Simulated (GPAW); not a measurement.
**PH$_{3}$S: geometry relaxation (part 4 of 5)**

PH$_{3}$S; vdW-DF2/plane waves, scalar-relativistic datasets (GPAW 26.7.0). The geometry comes from this level: GFN2-xTB.

Geometry of the input (Å):
```
P  -0.4919  -0.4746  0.4361
S  0.7677  0.9384  -0.4470
H  0.2701  -1.5884  0.0806
H  -1.3283  -0.6338  -0.6704
H  0.7824  1.7585  0.6006
```

## Log, continued
```
Fermi level: -4.575
Eigenvalues  # (at kpt = [0.000, 0.000, 0.000])
| band index |      eig [eV] | occ [0-2] |
|------------|---------------|-----------|
|          0 |       -18.776 |     2.000 |
|          1 |       -15.460 |     2.000 |
|          2 |       -10.252 |     2.000 |
|          3 |        -9.975 |     2.000 |
|          4 |        -9.145 |     2.000 |
|          5 |        -6.810 |     2.000 |
|          6 |        -6.320 |     2.000 |
|          7 |        -1.949 |     0.000 |
|          8 |        -1.750 |     0.000 |
|          9 |        -1.188 |     0.000 |
|         10 |        -0.912 |     0.000 |

Gap: 4.372 eV
Transition (v -> c):
  (s=0, k=0, n=6, [0.00, 0.00, 0.00]) -> (s=0, k=0, n=7, [0.00, 0.00, 0.00])
No difference between direct/indirect transitions
vacuum-level: 0.212  # V

Forces  # eV/Ang
|        x |        y |        z |
|----------|----------|----------|
| -0.00923 | -0.01002 |  0.00892 |  # P    0
|  0.01035 |  0.01815 |  0.00242 |  # S    1
| -0.02445 |  0.00425 | -0.01328 |  # H    2
|  0.01854 | -0.01841 |  0.00706 |  # H    3
|  0.00464 |  0.00621 | -0.00532 |  # H    4

Force computation time: 0.934  # s
LBFGS:    9 00:06:02      -79.835575        0.028144
         .-------------------------------.
        /|                               |
       / |                               |
      /  |                               |
     /   |                               |
    /    |                               |
   /     |                               |
  /      |                               |
 *       |                               |
 |       |                               |
 |       |               H               |
 |       |                               |
 |       |          P   S                |
 |       |        H  H                   |
 |       |                               |
 |       |                               |
 |       .-------------------------------.
 |      /                               /
 |     /                               /
 |    /                               /
 |   /                               /
 |  /                               /
 | /                               /
 |/                               /
 *-------------------------------*

Atoms  # Å, Bohr magnetons
|   | symbol |        x |        y |        z |    initial magnetic moments |
|---|--------|----------|----------|----------|-----------------------------|
| 0 |      P | 6.267874 | 5.920833 | 6.975067 | ( 0.0000,  0.0000,  0.0000) |
| 1 |      S | 7.580347 | 7.406268 | 6.069481 | ( 0.0000,  0.0000,  0.0000) |
| 2 |      H | 7.044592 | 4.774522 | 6.625411 | ( 0.0000,  0.0000,  0.0000) |
| 3 |      H | 5.400289 | 5.759307 | 5.852381 | ( 0.0000,  0.0000,  0.0000) |
| 4 |      H | 7.571557 | 8.213833 | 7.151892 | ( 0.0000,  0.0000,  0.0000) |

Unit cell  # Å
| periodic |         x |         y |         z |   lengths |    angles |
|----------|-----------|-----------|-----------|-----------|-----------|
|       no | 13.000000 |  0.000000 |  0.000000 | 13.000000 | 90.000000 |
|       no |  0.000000 | 13.000000 |  0.000000 | 13.000000 | 90.000000 |
|       no |  0.000000 |  0.000000 | 13.000000 | 13.000000 | 90.000000 |

Initialization done in: 4.002 s

convergence criteria:
- Maximum [total energy] change in last 3 cyles: 0.0005 eV / valence electron
- Maximum integral of absolute [dens]ity change: 0.0001 electrons / valence electron
- Maximum integral of absolute [eigenst]ate change: 4e-08 eV^2 / valence electron
maximum number of iterations: 100

SCF iterations
|iter     |     time |      energy | eigst |  dens |
|---------|----------|-------------|-------|-------|
|iter:   1| 00:06:06 |  -79.835655c| -4.93 |       |
|iter:   2| 00:06:11 |  -79.835653c| -6.66 | -3.37 |
|iter:   3| 00:06:16 |  -79.835646c| -6.15 | -3.41 |
|iter:   4| 00:06:21 |  -79.835645c| -7.12 | -3.77 |
|iter:   5| 00:06:26 |  -79.835644c| -7.69c| -4.19c|

Converged in 5 steps
SCF loop duration: 20.431 s (4.086 s/step)
Energy contributions relative to reference atoms: (reference = -20198.004043)

Energy contributions:
  Kinetic:          29.743595
  Coulomb:         -32.103948
  Zero:              0.080283
  External:          0.000000
  Xc:              -77.555574
  Entropy:          -0.000000
  Spinorbit:         0.000000
  ----------------------------
  Free energy:     -79.835644
  Extrapolated:    -79.835644

dipole moment: (-0.081593, -0.074312, 0.082294)  # |e|*Ang

Fermi level: -4.575
Eigenvalues  # (at kpt = [0.000, 0.000, 0.000])
| band index |      eig [eV] | occ [0-2] |
|------------|---------------|-----------|
|          0 |       -18.776 |     2.000 |
|          1 |       -15.459 |     2.000 |
|          2 |       -10.252 |     2.000 |
|          3 |        -9.966 |     2.000 |
|          4 |        -9.147 |     2.000 |
|          5 |        -6.814 |     2.000 |
|          6 |        -6.320 |     2.000 |
|          7 |        -1.949 |     0.000 |
|          8 |        -1.750 |     0.000 |
|          9 |        -1.188 |     0.000 |
|         10 |        -0.913 |     0.000 |

Gap: 4.371 eV
Transition (v -> c):
  (s=0, k=0, n=6, [0.00, 0.00, 0.00]) -> (s=0, k=0, n=7, [0.00, 0.00, 0.00])
No difference between direct/indirect transitions
vacuum-level: 0.212  # V

Forces  # eV/Ang
|        x |        y |        z |
|----------|----------|----------|
| -0.00901 | -0.02283 | -0.00725 |  # P    0
|  0.00945 |  0.01706 |  0.00367 |  # S    1
| -0.02129 |  0.00963 | -0.00389 |  # H    2
|  0.01575 | -0.01003 |  0.01360 |  # H    3
|  0.00464 |  0.00597 | -0.00549 |  # H    4

Force computation time: 0.884  # s
LBFGS:   10 00:06:27      -79.835644        0.025591
         .-------------------------------.
        /|                               |
       / |                               |
      /  |                               |
     /   |                               |
    /    |                               |
   /     |                               |
  /      |                               |
 *       |                               |
 |       |                               |
 |       |               H               |
 |       |                               |
 |       |          P   S                |
 |       |        H  H                   |
 |       |                               |
 |       |                               |
 |       .-------------------------------.
 |      /                               /
 |     /                               /
 |    /                               /
 |   /                               /
 |  /                               /
 | /                               /
 |/                               /
 *-------------------------------*

Atoms  # Å, Bohr magnetons
|   | symbol |        x |        y |        z |    initial magnetic moments |
|---|--------|----------|----------|----------|-----------------------------|
| 0 |      P | 6.267766 | 5.921022 | 6.975703 | ( 0.0000,  0.0000,  0.0000) |
| 1 |      S | 7.580722 | 7.407023 | 6.069744 | ( 0.0000,  0.0000,  0.0000) |
| 2 |      H | 7.042813 | 4.774245 | 6.624323 | ( 0.0000,  0.0000,  0.0000) |
| 3 |      H | 5.401281 | 5.757627 | 5.852604 | ( 0.0000,  0.0000,  0.0000) |
| 4 |      H | 7.572044 | 8.214835 | 7.151880 | ( 0.0000,  0.0000,  0.0000) |

Unit cell  # Å
| periodic |         x |         y |         z |   lengths |    angles |
|----------|-----------|-----------|-----------|-----------|-----------|
|       no | 13.000000 |  0.000000 |  0.000000 | 13.000000 | 90.000000 |
|       no |  0.000000 | 13.000000 |  0.000000 | 13.000000 | 90.000000 |
|       no |  0.000000 |  0.000000 | 13.000000 | 13.000000 | 90.000000 |

Initialization done in: 4.818 s

convergence criteria:
- Maximum [total energy] change in last 3 cyles: 0.0005 eV / valence electron
- Maximum integral of absolute [dens]ity change: 0.0001 electrons / valence electron
- Maximum integral of absolute [eigenst]ate change: 4e-08 eV^2 / valence electron
maximum number of iterations: 100

SCF iterations
|iter     |     time |      energy | eigst |  dens |
|---------|----------|-------------|-------|-------|
|iter:   1| 00:06:33 |  -79.835716c| -4.77 |       |
|iter:   2| 00:06:38 |  -79.835714c| -6.54 | -3.25 |
|iter:   3| 00:06:43 |  -79.835704c| -5.95 | -3.29 |
|iter:   4| 00:06:48 |  -79.835703c| -6.93 | -3.70 |
|iter:   5| 00:06:53 |  -79.835702c| -7.72c| -4.10c|

Converged in 5 steps
SCF loop duration: 21.271 s (4.254 s/step)
Energy contributions relative to reference atoms: (reference = -20198.004043)

Energy contributions:
  Kinetic:          29.728311
  Coulomb:         -32.092471
  Zero:              0.080320
  External:          0.000000
  Xc:              -77.551863
  Entropy:          -0.000000
  Spinorbit:         0.000000
  ----------------------------
  Free energy:     -79.835702
  Extrapolated:    -79.835702

dipole moment: (-0.081996, -0.074532, 0.082298)  # |e|*Ang

Fermi level: -4.575
Eigenvalues  # (at kpt = [0.000, 0.000, 0.000])
| band index |      eig [eV] | occ [0-2] |
|------------|---------------|-----------|
|          0 |       -18.773 |     2.000 |
|          1 |       -15.462 |     2.000 |
|          2 |       -10.252 |     2.000 |
|          3 |        -9.959 |     2.000 |
|          4 |        -9.149 |     2.000 |
|          5 |        -6.817 |     2.000 |
|          6 |        -6.320 |     2.000 |
|          7 |        -1.952 |     0.000 |
|          8 |        -1.750 |     0.000 |
|          9 |        -1.188 |     0.000 |
|         10 |        -0.914 |     0.000 |

Gap: 4.367 eV
Transition (v -> c):
  (s=0, k=0, n=6, [0.00, 0.00, 0.00]) -> (s=0, k=0, n=7, [0.00, 0.00, 0.00])
No difference between direct/indirect transitions
vacuum-level: 0.212  # V

Forces  # eV/Ang
|        x |        y |        z |
|----------|----------|----------|
| -0.00515 | -0.02183 | -0.01443 |  # P    0
|  0.00420 |  0.00725 |  0.00264 |  # S    1
| -0.01152 |  0.00953 |  0.00270 |  # H    2
|  0.00871 | -0.00077 |  0.01249 |  # H    3
|  0.00336 |  0.00570 | -0.00287 |  # H    4

Force computation time: 0.855  # s
LBFGS:   11 00:06:54      -79.835702        0.026669
         .-------------------------------.
        /|                               |
       / |                               |
      /  |                               |
     /   |                               |
    /    |                               |
   /     |                               |
  /      |                               |
 *       |                               |
 |       |                               |
 |       |               H               |
 |       |                               |
 |       |          P   S                |
 |       |        H  H                   |
 |       |                               |
 |       |                               |
 |       .-------------------------------.
 |      /                               /
 |     /                               /
 |    /                               /
 |   /                               /
 |  /                               /
 | /                               /
 |/                               /
 *-------------------------------*

Atoms  # Å, Bohr magnetons
|   | symbol |        x |        y |        z |    initial magnetic moments |
|---|--------|----------|----------|----------|-----------------------------|
| 0 |      P | 6.267694 | 5.920757 | 6.975636 | ( 0.0000,  0.0000,  0.0000) |
| 1 |      S | 7.581019 | 7.407588 | 6.069907 | ( 0.0000,  0.0000,  0.0000) |
| 2 |      H | 7.041864 | 4.774045 | 6.623964 | ( 0.0000,  0.0000,  0.0000) |
| 3 |      H | 5.401635 | 5.756798 | 5.852864 | ( 0.0000,  0.0000,  0.0000) |
| 4 |      H | 7.572392 | 8.215557 | 7.151898 | ( 0.0000,  0.0000,  0.0000) |

Unit cell  # Å
| periodic |         x |         y |         z |   lengths |    angles |
|----------|-----------|-----------|-----------|-----------|-----------|
|       no | 13.000000 |  0.000000 |  0.000000 | 13.000000 | 90.000000 |
|       no |  0.000000 | 13.000000 |  0.000000 | 13.000000 | 90.000000 |
|       no |  0.000000 |  0.000000 | 13.000000 | 13.000000 | 90.000000 |

Initialization done in: 5.141 s

convergence criteria:
- Maximum [total energy] change in last 3 cyles: 0.0005 eV / valence electron
- Maximum integral of absolute [dens]ity change: 0.0001 electrons / valence electron
- Maximum integral of absolute [eigenst]ate change: 4e-08 eV^2 / valence electron
maximum number of iterations: 100

SCF iterations
```

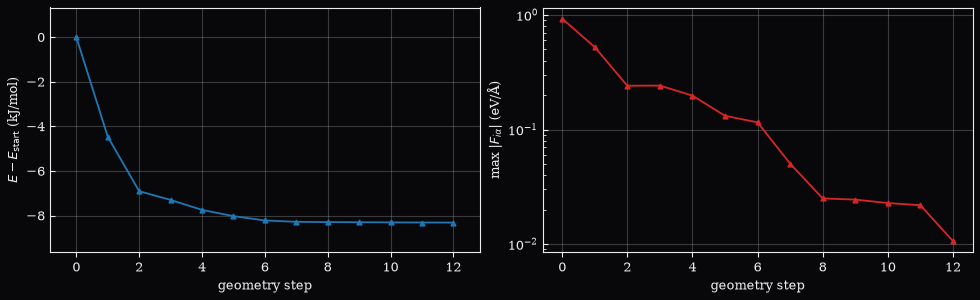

*Progress of the relaxation, step by step (steps are counted from 0).*

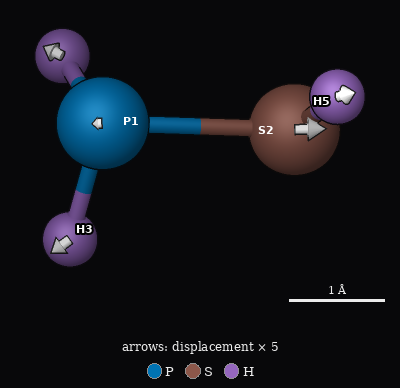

*The starting structure with the displacements as white arrows, magnified 5 times (ball-and-stick view, seen at a tilt). The two geometries are laid on each other by the best rigid fit.*

After 12 geometry steps the energy has fallen by 8.31 kJ/mol. Largest force component: 0.93 eV/Å at the start, 0.011 eV/Å at the end. S2 moves most after the best rigid fit: 0.070 Å. By element the largest moves are S 0.070 Å, H 0.053 Å, P 0.024 Å. Distances before and after: P1–S2 2.089 → 2.181 Å, P1–H3 1.396 → 1.428 Å, S2–H5 1.331 → 1.350 Å. (Atoms are counted from 1 in the order of the input.)

```
|iter     |     time |      energy | eigst |  dens |
|---------|----------|-------------|-------|-------|
|iter:   1| 00:07:00 |  -79.835731c| -5.23 |       |
|iter:   2| 00:07:05 |  -79.835729c| -6.91 | -3.46 |
|iter:   3| 00:07:10 |  -79.835722c| -6.05 | -3.51 |
|iter:   4| 00:07:15 |  -79.835722c| -7.51c| -4.03c|

Converged in 4 steps
SCF loop duration: 15.248 s (3.812 s/step)
Energy contributions relative to reference atoms: (reference = -20198.004043)

Energy contributions:
  Kinetic:          29.734147
  Coulomb:         -32.096267
  Zero:              0.080331
  External:          0.000000
  Xc:              -77.553933
  Entropy:          -0.000000
  Spinorbit:         0.000000
  ----------------------------
  Free energy:     -79.835722
  Extrapolated:    -79.835722

dipole moment: (-0.083186, -0.075754, 0.081234)  # |e|*Ang

Fermi level: -4.575
Eigenvalues  # (at kpt = [0.000, 0.000, 0.000])
| band index |      eig [eV] | occ [0-2] |
|------------|---------------|-----------|
|          0 |       -18.771 |     2.000 |
|          1 |       -15.464 |     2.000 |
|          2 |       -10.252 |     2.000 |
|          3 |        -9.958 |     2.000 |
|          4 |        -9.149 |     2.000 |
|          5 |        -6.817 |     2.000 |
|          6 |        -6.320 |     2.000 |
|          7 |        -1.955 |     0.000 |
|          8 |        -1.750 |     0.000 |
|          9 |        -1.187 |     0.000 |
|         10 |        -0.914 |     0.000 |

Gap: 4.365 eV
Transition (v -> c):
  (s=0, k=0, n=6, [0.00, 0.00, 0.00]) -> (s=0, k=0, n=7, [0.00, 0.00, 0.00])
No difference between direct/indirect transitions
vacuum-level: 0.212  # V

Forces  # eV/Ang
|        x |        y |        z |
|----------|----------|----------|
| -0.00201 | -0.01062 | -0.00752 |  # P    0
| -0.00007 | -0.00149 |  0.00090 |  # S    1
| -0.00368 |  0.00378 |  0.00176 |  # H    2
|  0.00280 |  0.00158 |  0.00539 |  # H    3
|  0.00219 |  0.00531 | -0.00089 |  # H    4

Force computation time: 0.866  # s
LBFGS:   12 00:07:16      -79.835722        0.013165
Converged: True
Final energy: -79.83572 eV
r(H2-P0)                1.4276 Ang
r(H3-P0) = 1.4274 Ang
```

## Trajectory as extended XYZ (Å, eV, eV/Å), 13 frames, from step=0 to step=12
```
5
Properties=species:S:1:pos:R:3:forces:R:3 step=0 energy=-79.74957
P     6.2810    5.9403    6.9710   -0.6171  -0.2913   0.9293
S     7.5407    7.3533    6.0879    0.7789   0.6701  -0.8232
H     7.0431    4.8266    6.6155    0.3029  -0.6090  -0.0549
H     5.4447    5.7812    5.8644   -0.4965  -0.1133  -0.4282
H     7.5553    8.1735    7.1356    0.0317   0.3436   0.3769
5
Properties=species:S:1:pos:R:3:forces:R:3 step=1 energy=-79.79579
P     6.2722    5.9362    6.9842   -0.3310  -0.2639   0.3674
S     7.5518    7.3629    6.0761    0.4743   0.5233  -0.3530
H     7.0474    4.8178    6.6147    0.1280  -0.3748   0.0329
H     5.4376    5.7795    5.8583   -0.3294  -0.0881  -0.1832
H     7.5558    8.1784    7.1409    0.0579   0.2032   0.1360
5
Properties=species:S:1:pos:R:3:forces:R:3 step=2 energy=-79.82115
P     6.2612    5.9276    6.9968    0.0013  -0.1501  -0.1868
S     7.5675    7.3800    6.0641    0.1129   0.2411   0.0635
H     7.0517    4.8054    6.6156   -0.0395  -0.1437   0.1016
H     5.4267    5.7767    5.8521   -0.1548  -0.0661   0.0440
H     7.5576    8.1851    7.1457    0.0799   0.1184  -0.0223
5
Properties=species:S:1:pos:R:3:forces:R:3 step=3 energy=-79.82520
P     6.2589    5.9234    6.9965    0.0792  -0.0631  -0.2420
S     7.5727    7.3875    6.0625    0.0188   0.1159   0.1049
H     7.0520    4.8004    6.6175   -0.0555  -0.1090   0.0888
H     5.4218    5.7749    5.8515   -0.1174  -0.0644   0.0565
H     7.5593    8.1886    7.1464    0.0749   0.1204  -0.0086
5
Properties=species:S:1:pos:R:3:forces:R:3 step=4 energy=-79.82984
P     6.2581    5.9176    6.9910    0.1368   0.0695  -0.1976
S     7.5790    7.3984    6.0626   -0.0701  -0.0412   0.0940
H     7.0513    4.7918    6.6215   -0.0478  -0.0857   0.0425
H     5.4134    5.7714    5.8517   -0.0750  -0.0634   0.0277
H     7.5630    8.1956    7.1475    0.0557   0.1202   0.0332
5
Properties=species:S:1:pos:R:3:forces:R:3 step=5 energy=-79.83274
P     6.2602    5.9150    6.9835    0.1260   0.1318  -0.0979
S     7.5821    7.4051    6.0644   -0.0877  -0.0998   0.0580
H     7.0498    4.7842    6.6250   -0.0309  -0.0697  -0.0015
H     5.4061    5.7677    5.8523   -0.0416  -0.0583  -0.0073
H     7.5666    8.2029    7.1490    0.0339   0.0957   0.0485
5
Properties=species:S:1:pos:R:3:forces:R:3 step=6 energy=-79.83474
P     6.2642    5.9155    6.9758    0.0671   0.1155   0.0050
S     7.5826    7.4082    6.0671   -0.0554  -0.0780   0.0185
H     7.0481    4.7772    6.6276   -0.0186  -0.0418  -0.0318
H     5.3999    5.7638    5.8528   -0.0060  -0.0451  -0.0257
H     7.5700    8.2101    7.1508    0.0124   0.0490   0.0341
5
Properties=species:S:1:pos:R:3:forces:R:3 step=7 energy=-79.83538
P     6.2671    5.9180    6.9730    0.0132   0.0503   0.0372
S     7.5813    7.4074    6.0688   -0.0113  -0.0187   0.0014
H     7.0470    4.7746    6.6279   -0.0194  -0.0155  -0.0316
H     5.3981    5.7618    5.8527    0.0136  -0.0316  -0.0158
H     7.5712    8.2130    7.1518    0.0040   0.0163   0.0092
```

The GPAW run behind this (5 atoms in its input) took 7.3 min on one thread of Arm Neoverse V1. The host was shared, so the time is rough.
